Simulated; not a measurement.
# Na on Au(111): change of the work function, part 2 of 5

Wanted: Δφ(θ) for Na/Au(111), starting from the hcp site.

Plane-wave DFT, RPBE, built-in PAW.

So far, work function, upper face (eV): step 2 (the clean slab) 5.04.

### Step 3. The covered slab, k-mesh 4×4×1, coverage 0.111 ML

System of this step: Na/Au(111). The cell holds 37 atoms: 36 Au and 1 Na. Cell: a = 8.655 Å, b = 8.655 Å, c = 28.140 Å, α = 90.0°, β = 90.0°, γ = 60.0°. Vacuum lies along c.

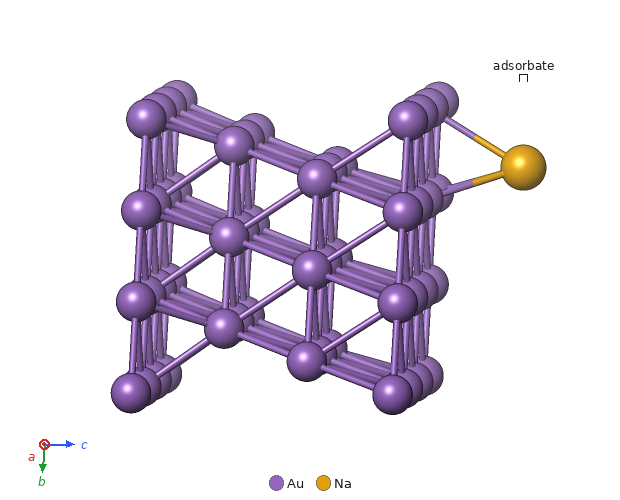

The cell of this step (gold purple, sodium orange). Some periodic images of atoms are drawn too.

The clean slab as it ended is repeated in the plane and the adsorbate is set on one face; the cell's size fixes the coverage, and the k-mesh shrinks with it to keep the sampling density about even. Adsorbate and upper layers relax, since the dipole depends on the height.

The input, input.yaml:

```yaml
crystal:
  lattice:
    - [8.6549870016, 0.0, 0.0]
    - [4.3274935008, 7.4954386128, 0.0]
    - [0.0, 0.0, 28.1399060113]
  atoms:
    - { symbol: Au, position: [0.0, 0.0, 0.3198304926] }
    - { symbol: Au, position: [0.1111111111, 0.1111111111, 0.4035404061] }
    - { symbol: Au, position: [0.2222222222, 0.2222222222, 0.4924601668] }
    - { symbol: Au, position: [0.0, 0.0, 0.5842806529] }
    - { symbol: Au, position: [0.0, 0.3333333333, 0.3198304926] }
    - { symbol: Au, position: [0.1111111111, 0.4444444444, 0.4035404061] }
    - { symbol: Au, position: [0.2222222222, 0.5555555556, 0.4924601668] }
    - { symbol: Au, position: [0.0, 0.3333333333, 0.5842806529] }
    - { symbol: Au, position: [0.0, 0.6666666667, 0.3198304926] }
    - { symbol: Au, position: [0.1111111111, 0.7777777778, 0.4035404061] }
    - { symbol: Au, position: [0.2222222222, 0.8888888889, 0.4924601668] }
    - { symbol: Au, position: [0.0, 0.6666666667, 0.5842806529] }
    - { symbol: Au, position: [0.3333333333, 0.0, 0.3198304926] }
    - { symbol: Au, position: [0.4444444444, 0.1111111111, 0.4035404061] }
    - { symbol: Au, position: [0.5555555556, 0.2222222222, 0.4924601668] }
    - { symbol: Au, position: [0.3333333333, 0.0, 0.5842806529] }
    - { symbol: Au, position: [0.3333333333, 0.3333333333, 0.3198304926] }
    - { symbol: Au, position: [0.4444444444, 0.4444444444, 0.4035404061] }
    - { symbol: Au, position: [0.5555555556, 0.5555555556, 0.4924601668] }
    - { symbol: Au, position: [0.3333333333, 0.3333333333, 0.5842806529] }
    - { symbol: Au, position: [0.3333333333, 0.6666666667, 0.3198304926] }
    - { symbol: Au, position: [0.4444444444, 0.7777777778, 0.4035404061] }
    - { symbol: Au, position: [0.5555555556, 0.8888888889, 0.4924601668] }
    - { symbol: Au, position: [0.3333333333, 0.6666666667, 0.5842806529] }
    - { symbol: Au, position: [0.6666666667, 0.0, 0.3198304926] }
    - { symbol: Au, position: [0.7777777778, 0.1111111111, 0.4035404061] }
    - { symbol: Au, position: [0.8888888889, 0.2222222222, 0.4924601668] }
    - { symbol: Au, position: [0.6666666667, 0.0, 0.5842806529] }
    - { symbol: Au, position: [0.6666666667, 0.3333333333, 0.3198304926] }
    - { symbol: Au, position: [0.7777777778, 0.4444444444, 0.4035404061] }
    - { symbol: Au, position: [0.8888888889, 0.5555555556, 0.4924601668] }
    - { symbol: Au, position: [0.6666666667, 0.3333333333, 0.5842806529] }
    - { symbol: Au, position: [0.6666666667, 0.6666666667, 0.3198304926] }
    - { symbol: Au, position: [0.7777777778, 0.7777777778, 0.4035404061] }
    - { symbol: Au, position: [0.8888888889, 0.8888888889, 0.4924601668] }
    - { symbol: Au, position: [0.6666666667, 0.6666666667, 0.5842806529] }
    - { symbol: Na, position: [0.2222222222, 0.2222222222, 0.6801695074] }
kpoints:
  mp_grid: { grid: [4, 4, 1] }
hamiltonian:
  xc: rpbe
scf:
  occupations: { method: fermi_dirac, width: 0.1 }
  convergence: { dr2_threshold: 1.0e-08 }
efield:
  axis: 3
  dipole_correction: true
  ramp_position: 0.97
  ramp_width: 0.06
relax:
  f_tol: 0.02
  max_steps: 60
  constraints:
    - { sites: [0, 1, 4, 5, 8, 9, 12, 13, 16, 17, 20, 21, 24, 25, 28, 29, 32, 33] }
output:
  bader: true
  write_potential: true
  write_density: true
  volumetric_format: npy
```

Launch:

```bash
dft run input.yaml --threads 4 --pin off --max-ram 12288MiB --backend cpu --events-out ev --progress --plain --runs-dir out
```

Numbers of over 12 decimals in the logs are rounded to 6 here.

The program printed:

```text
[...]
Crystal: 37 atoms, lattice volume = 1825.518 Å³
Basis set: ecut = 420 eV, 35729 PW (Γ), exchange–correlation on 120×120×384 points (8 copies of the dense FFT grid, shifted against one another)
Bands: 416, of which v1, the nominal top of the filled ones, is band 347 counted from 1 (346 counted from 0)
Symmetry: 6 space group operations
[...]
k-points: 4 of 16 (time reversal used)
[...]
SCF iter   1: F=—  HF=-475370.904682 eV  |F-HF|=—  |Δ(HF+E_count)|=         —  Δρ=2.95e-3  dr2=1.62e0  ethr=1.77e-3  p=0.776 e·Å  D=7.70e-2 V/Å  ΔV_dip=-2.17 eV  dr2_dipole=3.23e-2  V_vac-E_F(+/−)=2.38/4.54 eV  ⟨swp⟩=6.5  Hψ=6301  notcnv=0  defer=155
[...]
SCF iter  10: F=-475370.846466 eV  HF=-475370.846466 eV  |F-HF|=2.39e-8  |Δ(HF+E_count)|=   1.23e-7  Δρ=5.13e-7  dr2=8.77e-9  ethr=1.44e-12  p=0.900 e·Å  D=8.92e-2 V/Å  ΔV_dip=-2.51 eV  dr2_dipole=2.12e-9  V_vac-E_F(+/−)=2.43/4.94 eV  ⟨swp⟩=10.0  Hψ=11306  notcnv=0
SCF 1 converged in 10 iterations: F = -475370.846466 eV  dr2 = 8.77e-9
[...]
relax step   1: F+E_penalty+E_count = -475370.84646570 eV  Δ(F+E_penalty+E_count) = +0.000e0 eV  max|allowed force component| = 5.885e-1 eV/Å  Δτ_max = 0.0000 Å  (10 SCF iters, accepted)
[...]
SCF iter   1: F=—  HF=-475370.933345 eV  |F-HF|=—  |Δ(HF+E_count)|=         —  Δρ=1.84e-3  dr2=9.39e-2  ethr=9.41e-6  p=0.900 e·Å  D=8.92e-2 V/Å  ΔV_dip=-2.51 eV  dr2_dipole=1.92e-2  V_vac-E_F(+/−)=2.45/4.96 eV  ⟨swp⟩=2.5  Hψ=6745  notcnv=0  defer=108
[...]
eigensolver tolerance schedule calibrated: the retry pair's looser diagonalisation under-reported the residual by θ = 0.31 (0.12/decade); ethr = c·dr2/N_el runs at the constant in force after the calibration composes with the one it found (an armed cap, an earlier calibration), c = 6.8e-2
[...]
SCF iter   2: F=—  HF=-475370.935788 eV  |F-HF|=—  |Δ(HF+E_count)|=   2.44e-3  Δρ=1.26e-3  dr2=1.07e-1  ethr=9.23e-6  p=0.868 e·Å  D=8.60e-2 V/Å  ΔV_dip=-2.42 eV  dr2_dipole=2.19e-2  V_vac-E_F(+/−)=2.53/4.96 eV  ⟨swp⟩=2.0  Hψ=2822  notcnv=0  defer=108
[...]
SCF iter  10: F=-475370.919726 eV  HF=-475370.919726 eV  |F-HF|=2.14e-8  |Δ(HF+E_count)|=   1.02e-8  Δρ=2.81e-7  dr2=5.23e-9  ethr=1.00e-12  p=0.841 e·Å  D=8.34e-2 V/Å  ΔV_dip=-2.35 eV  dr2_dipole=1.35e-10  V_vac-E_F(+/−)=2.60/4.95 eV  ⟨swp⟩=9.0  Hψ=10098  notcnv=0
SCF 2 converged in 10 iterations: F = -475370.919726 eV  dr2 = 5.23e-9
[...]
relax step   2: F+E_penalty+E_count = -475370.91972639 eV  Δ(F+E_penalty+E_count) = -7.326e-2 eV  max|allowed force component| = 4.059e-1 eV/Å  Δτ_max = 0.0962 Å  (10 SCF iters, accepted)
SCF iter   1: F=—  HF=-475370.941370 eV  |F-HF|=—  |Δ(HF+E_count)|=         —  Δρ=7.29e-4  dr2=1.59e-2  ethr=9.71e-5  p=0.841 e·Å  D=8.34e-2 V/Å  ΔV_dip=-2.35 eV  dr2_dipole=2.74e-3  V_vac-E_F(+/−)=2.61/4.96 eV  ⟨swp⟩=6.2  Hψ=4417  notcnv=0  defer=79
[...]
SCF iter   9: F=-475370.951899 eV  HF=-475370.951899 eV  |F-HF|=1.16e-8  |Δ(HF+E_count)|=   5.55e-8  Δρ=2.69e-7  dr2=4.89e-9  ethr=1.44e-12  p=0.749 e·Å  D=7.43e-2 V/Å  ΔV_dip=-2.09 eV  dr2_dipole=1.68e-11  V_vac-E_F(+/−)=2.86/4.95 eV  ⟨swp⟩=9.8  Hψ=10802  notcnv=0
SCF 3 converged in 9 iterations: F = -475370.951899 eV  dr2 = 4.89e-9
relax step   3: F+E_penalty+E_count = -475370.95189933 eV  Δ(F+E_penalty+E_count) = -3.217e-2 eV  max|allowed force component| = 1.221e-1 eV/Å  Δτ_max = 0.1937 Å  (9 SCF iters, accepted)
[...]
relax step   4: F+E_penalty+E_count = -475370.95563267 eV  Δ(F+E_penalty+E_count) = -3.733e-3 eV  max|allowed force component| = 2.039e-2 eV/Å  Δτ_max = 0.0290 Å  (8 SCF iters, accepted)
SCF iter   1: F=—  HF=-475370.954174 eV  |F-HF|=—  |Δ(HF+E_count)|=         —  Δρ=6.86e-5  dr2=8.71e-5  ethr=1.62e-7  p=0.768 e·Å  D=7.62e-2 V/Å  ΔV_dip=-2.14 eV  dr2_dipole=8.22e-7  V_vac-E_F(+/−)=2.81/4.95 eV  ⟨swp⟩=5.2  Hψ=4796  notcnv=0  defer=74
[...]
SCF iter   6: F=-475370.955760 eV  HF=-475370.955760 eV  |F-HF|=7.80e-9  |Δ(HF+E_count)|=   3.98e-8  Δρ=2.94e-7  dr2=4.25e-9  ethr=1.44e-12  p=0.765 e·Å  D=7.58e-2 V/Å  ΔV_dip=-2.13 eV  dr2_dipole=3.88e-13  V_vac-E_F(+/−)=2.82/4.95 eV  ⟨swp⟩=9.5  Hψ=10512  notcnv=0
SCF 5 converged in 6 iterations: F = -475370.955760 eV  dr2 = 4.25e-9
relax step   5: F+E_penalty+E_count = -475370.95575968 eV  Δ(F+E_penalty+E_count) = -1.270e-4 eV  max|allowed force component| = 1.807e-3 eV/Å  Δτ_max = 0.0072 Å  (6 SCF iters, accepted)
NSCF: frozen V_eff on 4 k-points
[...]
SCF converged after 6 iterations
Free energy (F): -475370.955760 eV
[...]
Internal energy: -475370.312457 eV  (E = F + TS)
E sigma→0 (E₀):  -475370.634108 eV
Entropy (-TS):   -0.643302 eV (-17.387 meV/atom)
Fermi energy:    4.453020 eV
Dipole field:    D = 0.075823 V/Å  (p = 0.764934 e·Å, saw-weighted, corrected)
Work function:   Φ+ = 2.8164 eV   Φ− = 4.9500 eV
[...]
--- Forces (eV/Å), atoms counted from 1 ---
  atom   1  Au     0.00011467     0.00006620    -0.68733438
  atom   2  Au    -0.01892408    -0.01092582     0.66283763
  atom   3  Au     0.00000000     0.00000000    -0.00113829
  atom   4  Au    -0.00047891    -0.00027650     0.00083825
  atom   5  Au    -0.00030493     0.00017605    -0.69763759
  atom   6  Au     0.00000000     0.02185164     0.66283763
  atom   7  Au     0.00130134    -0.00074718    -0.00058404
  atom   8  Au    -0.00032383     0.00018696     0.00045389
  atom   9  Au     0.00000000    -0.00013241    -0.68733438
  atom  10  Au    -0.00821807     0.00474471     0.71833198
  atom  11  Au     0.00129775    -0.00075340    -0.00058404
  atom  12  Au     0.00000000     0.00055300     0.00083825
  atom  13  Au    -0.00000000    -0.00035210    -0.69763759
  atom  14  Au     0.01892408    -0.01092582     0.66283763
  atom  15  Au     0.00000359     0.00150059    -0.00058404
  atom  16  Au     0.00000000    -0.00037393     0.00045389
  atom  17  Au     0.00030493     0.00017605    -0.69763759
  atom  18  Au     0.01150637     0.00664321     0.69992681
  atom  19  Au     0.00000000     0.00000000    -0.00009732
  atom  20  Au     0.00032383     0.00018696     0.00045389
  atom  21  Au     0.00179788    -0.00103801    -0.69538076
  atom  22  Au     0.00000000    -0.01328642     0.69992681
  atom  23  Au    -0.00129775    -0.00075340    -0.00058404
  atom  24  Au     0.00156489    -0.00090349    -0.00030971
  atom  25  Au    -0.00011467     0.00006620    -0.68733438
  atom  26  Au    -0.00000000    -0.00948941     0.71833198
  atom  27  Au    -0.00000359     0.00150059    -0.00058404
  atom  28  Au     0.00047891    -0.00027650     0.00083825
  atom  29  Au    -0.00000000     0.00207601    -0.69538076
  atom  30  Au    -0.01150637     0.00664321     0.69992681
  atom  31  Au    -0.00130134    -0.00074718    -0.00058404
  atom  32  Au     0.00000000     0.00180698    -0.00030971
  atom  33  Au    -0.00179788    -0.00103801    -0.69538076
  atom  34  Au     0.00821807     0.00474471     0.71833198
  atom  35  Au     0.00000000     0.00000000    -0.00037607
  atom  36  Au    -0.00156489    -0.00090349    -0.00030971
  atom  37  Na    -0.00000000     0.00000000    -0.00011176
  max |Σ_I F_I| component: 4.93e-5 eV/Å
--- Band table (eV) ---
  k-point 0: bands = [... 343 lower, 2.8624, 3.4530, 3.4720, 3.4720, 3.5346, 3.5346, 3.5518, 4.2551, ... 65 higher]
  k-point 1: bands = [... 343 lower, 3.3558, 3.3814, 3.3895, 3.5963, 4.4326, 4.4459, 4.6483, 4.7933, ... 65 higher]
  k-point 2: bands = [... 343 lower, 4.4899, 4.4908, 4.4923, 4.5278, 5.0335, 5.0367, 5.0419, 5.0427, ... 65 higher]
  k-point 3: bands = [... 343 lower, 4.4270, 4.4510, 4.4816, 4.4993, 4.5020, 4.5084, 5.0446, 5.0639, ... 65 higher]
--- Relaxed structure (5 steps of the walk, 5 accepted, 0 SCFs on fresh bases) ---
  F+E_penalty+E_count = -475370.95575968 eV   max|allowed force component| = 1.807e-3 eV/Å
  atoms:
    - { symbol: Au, position: [-1.1111107654569529e-11, -1.1111107654569527e-11, 0.319830] }
    - { symbol: Au, position: [0.111111, 0.111111, 0.4035404061] }
    - { symbol: Au, position: [0.222222, 0.222222, 0.492110] }
    - { symbol: Au, position: [-0.000105022, -0.000105022, 0.588178] }
    - { symbol: Au, position: [2.2222224060897133e-11, 0.333333, 0.319830] }
    - { symbol: Au, position: [0.111111, 0.444444, 0.4035404061] }
    - { symbol: Au, position: [0.221853, 0.555968, 0.492988] }
    - { symbol: Au, position: [-0.00246838, 0.334568, 0.584924] }
    - { symbol: Au, position: [-1.1111112030448567e-11, 0.666667, 0.319830] }
    - { symbol: Au, position: [0.111111, 0.777778, 0.4035404061] }
    - { symbol: Au, position: [0.221853, 0.888846, 0.492988] }
    - { symbol: Au, position: [-0.000105022, 0.666877, 0.588178] }
    - { symbol: Au, position: [0.333333, 2.2222228436776165e-11, 0.319830] }
    - { symbol: Au, position: [0.444444, 0.111111, 0.4035404061] }
    - { symbol: Au, position: [0.555968, 0.221853, 0.492988] }
    - { symbol: Au, position: [0.334568, -0.00246838, 0.584924] }
    - { symbol: Au, position: [0.333333, 0.333333, 0.319830] }
    - { symbol: Au, position: [0.444444, 0.444444, 0.4035404061] }
    - { symbol: Au, position: [0.555556, 0.555556, 0.493308] }
    - { symbol: Au, position: [0.334568, 0.334568, 0.584924] }
    - { symbol: Au, position: [0.333333, 0.666667, 0.319830] }
    - { symbol: Au, position: [0.444444, 0.777778, 0.4035404061] }
    - { symbol: Au, position: [0.555968, 0.888846, 0.492988] }
    - { symbol: Au, position: [0.333087, 0.666790, 0.586662] }
    - { symbol: Au, position: [0.666667, -1.1111107654569527e-11, 0.319830] }
    - { symbol: Au, position: [0.777778, 0.111111, 0.4035404061] }
    - { symbol: Au, position: [0.888846, 0.221853, 0.492988] }
    - { symbol: Au, position: [0.666877, -0.000105022, 0.588178] }
    - { symbol: Au, position: [0.666667, 0.333333, 0.319830] }
    - { symbol: Au, position: [0.777778, 0.444444, 0.4035404061] }
    - { symbol: Au, position: [0.888846, 0.555968, 0.492988] }
    - { symbol: Au, position: [0.666790, 0.333087, 0.586662] }
    - { symbol: Au, position: [0.666667, 0.666667, 0.319830] }
    - { symbol: Au, position: [0.777778, 0.777778, 0.4035404061] }
    - { symbol: Au, position: [0.888889, 0.888889, 0.493868] }
    - { symbol: Au, position: [0.666790, 0.666790, 0.586662] }
    - { symbol: Na, position: [0.222222, 0.222222, 0.671105] }
--- Bader charges: 37 sites ---
  site symbol  charge [e]  shift [e]
     0     Au     -0.0216     0.0000
     1     Au      0.0308     0.0000
     2     Au     -0.0031     0.0000
     3     Au     -0.0768     0.0000
     4     Au     -0.0223     0.0000
     5     Au      0.0308     0.0000
     6     Au      0.0034     0.0000
     7     Au     -0.1803     0.0000
     8     Au     -0.0216     0.0000
     9     Au      0.0317     0.0000
    10     Au      0.0034     0.0000
    11     Au     -0.0768     0.0000
    12     Au     -0.0223     0.0000
    13     Au      0.0308     0.0000
    14     Au      0.0034     0.0000
    15     Au     -0.1803     0.0000
    16     Au     -0.0223     0.0000
    17     Au      0.0327     0.0000
    18     Au      0.0102     0.0000
    19     Au     -0.1803     0.0000
    20     Au     -0.0217     0.0000
    21     Au      0.0328     0.0000
    22     Au      0.0034     0.0000
    23     Au     -0.0580     0.0000
    24     Au     -0.0216     0.0000
    25     Au      0.0317     0.0000
    26     Au      0.0034     0.0000
    27     Au     -0.0767     0.0000
    28     Au     -0.0217     0.0000
    29     Au      0.0327     0.0000
    30     Au      0.0034     0.0000
    31     Au     -0.0580     0.0000
    32     Au     -0.0217     0.0000
    33     Au      0.0317     0.0000
    34     Au      0.0059     0.0000
    35     Au     -0.0581     0.0000
    36     Na      0.8226     0.0000
  estimated error of the sums over rays = 2.4e-4 e
```

The job ended after 11 min (4 threads of Arm Neoverse V1, shared host; peak memory 8.5 GiB).

The steps of the relaxation:

| step | energy less that of the first step (eV) | largest force component (eV/Å) |
| --- | --- | --- |
| 1 | 0.0000 | 0.5885 |
| 2 | -0.0733 | 0.4059 |
| 3 | -0.1054 | 0.1221 |
| 4 | -0.1092 | 0.0204 |
| 5 | -0.1093 | 0.0018 |

Forces are held to the 6 operations that the run works with; a distortion that breaks them can't arise in this run.

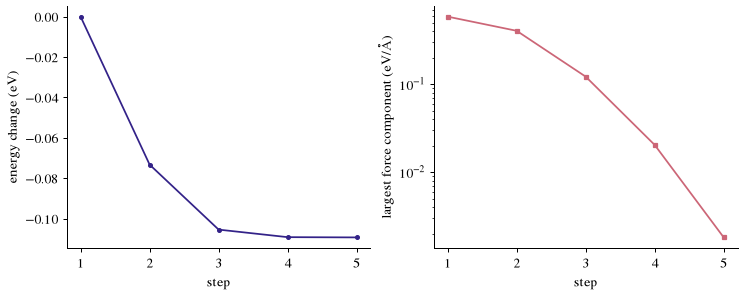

Energy and largest force along the relaxation.

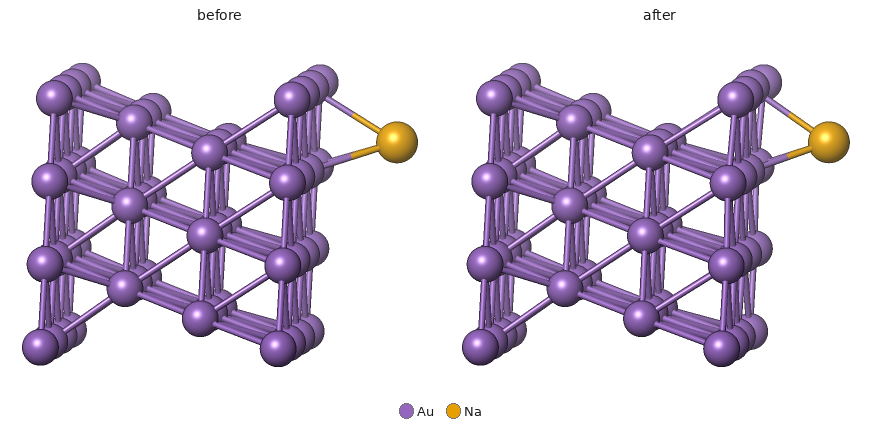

Before and after, at one scale.

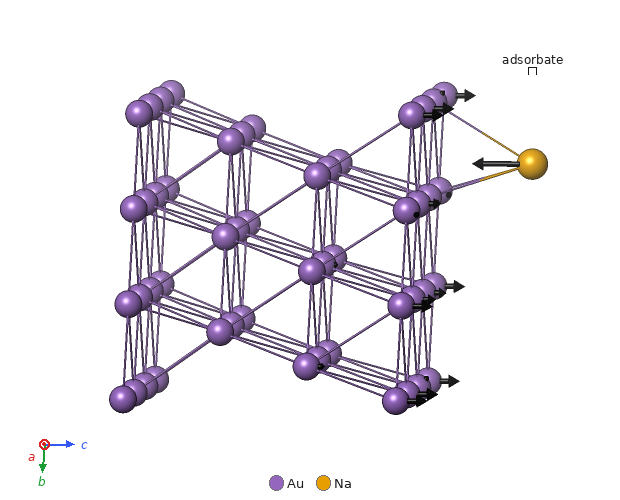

Displacements in the relaxation, exaggerated; the longest in the cell stands for 0.26 Å. Some periodic images of atoms are drawn too.

The atoms that moved most (Å):

| atom | dx | dy | dz | length |
| --- | --- | --- | --- | --- |
| Na37 | 0.000 | 0.000 | -0.255 | 0.255 |
| Au4 | -0.001 | -0.001 | 0.110 | 0.110 |
| Au28 | 0.001 | -0.001 | 0.110 | 0.110 |
| Au12 | 0.000 | 0.002 | 0.110 | 0.110 |
| Au32 | 0.000 | -0.002 | 0.067 | 0.067 |
| Au24 | -0.002 | 0.001 | 0.067 | 0.067 |
| Au36 | 0.002 | 0.001 | 0.067 | 0.067 |
| Au35 | 0.000 | 0.000 | 0.040 | 0.040 |

The relaxed structure:

```
Au Na
1.0
     8.65499    0.00000    0.00000
     4.32749    7.49544    0.00000
     0.00000    0.00000   28.13991
Au Na
36 1
Direct
  0.00000 0.00000 0.31983
  0.11111 0.11111 0.40354
  0.22222 0.22222 0.49211
  0.99989 0.99989 0.58818
  0.00000 0.33333 0.31983
  0.11111 0.44444 0.40354
  0.22185 0.55597 0.49299
  0.99753 0.33457 0.58492
  0.00000 0.66667 0.31983
  0.11111 0.77778 0.40354
  0.22185 0.88885 0.49299
  0.99989 0.66688 0.58818
  0.33333 0.00000 0.31983
  0.44444 0.11111 0.40354
  0.55597 0.22185 0.49299
  0.33457 0.99753 0.58492
  0.33333 0.33333 0.31983
  0.44444 0.44444 0.40354
  0.55556 0.55556 0.49331
  0.33457 0.33457 0.58492
  0.33333 0.66667 0.31983
  0.44444 0.77778 0.40354
  0.55597 0.88885 0.49299
  0.33309 0.66679 0.58666
  0.66667 0.00000 0.31983
  0.77778 0.11111 0.40354
  0.88885 0.22185 0.49299
  0.66688 0.99989 0.58818
  0.66667 0.33333 0.31983
  0.77778 0.44444 0.40354
  0.88885 0.55597 0.49299
  0.66679 0.33309 0.58666
  0.66667 0.66667 0.31983
  0.77778 0.77778 0.40354
  0.88889 0.88889 0.49387
  0.66679 0.66679 0.58666
  0.22222 0.22222 0.67111
```

This step gave:

| Quantity | Value |
| --- | --- |
| energy at zero smearing | -475370.6341 eV |
| work function, upper face | 2.816 eV |
| work function, lower face | 4.950 eV |
| dipole along the normal | 0.7649 e·Å |
| step between the vacuum levels | -2.134 eV |

Running mean over 2.356 Å of the planar mean; the ramp of the sawtooth is left out. The electron's electrostatic potential energy less the Fermi level by z:

| z (Å) | electron's electrostatic potential energy less the Fermi level (eV) |
| --- | --- |
| 4 | 4.95 |
| 6 | 4.89 |
| 8 | -3.56 |
| 10 | -8.72 |
| 12 | -7.95 |
| 14 | -8.41 |
| 16 | -7.60 |
| 18 | -0.129 |
| 20 | 2.61 |
| 22 | 2.81 |
| 24 | 2.82 |

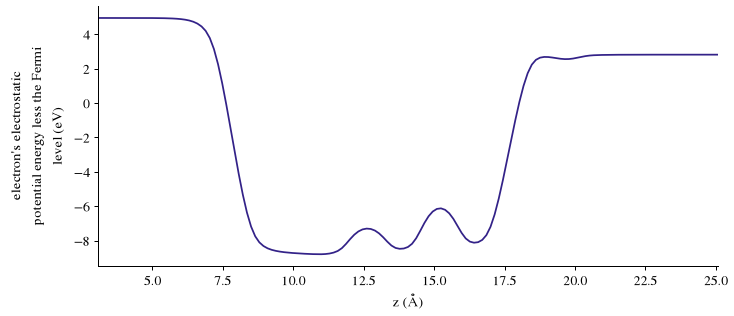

Electron's electrostatic potential energy less the Fermi level against z.

The relaxation took 5 steps and lowered the energy by 0.11 eV; the largest force on the free atoms ends at 0.0018 eV/Å.

The covered face has 2.82 eV, -2.22 eV against the clean one; the bare back face has moved by +0.03 eV, a measure of how thin the slab is.

[end of part 2 of 5]

[Logs are printed without paths, hosts, clocks, repeated set-up lines and the standing remarks that a program may print on its own settings, such as how far it seeks lower states.]

[Hosts, paths, dates, database ids (printed as entryN), source tags and the programs' standing remarks are cut or masked in the printed files.]

[Maps of the electrostatic potential energy from the program leave out the sawtooth potential of an applied field or a dipole correction, so their vacuum need not be flat; planar profiles and work functions include it.]
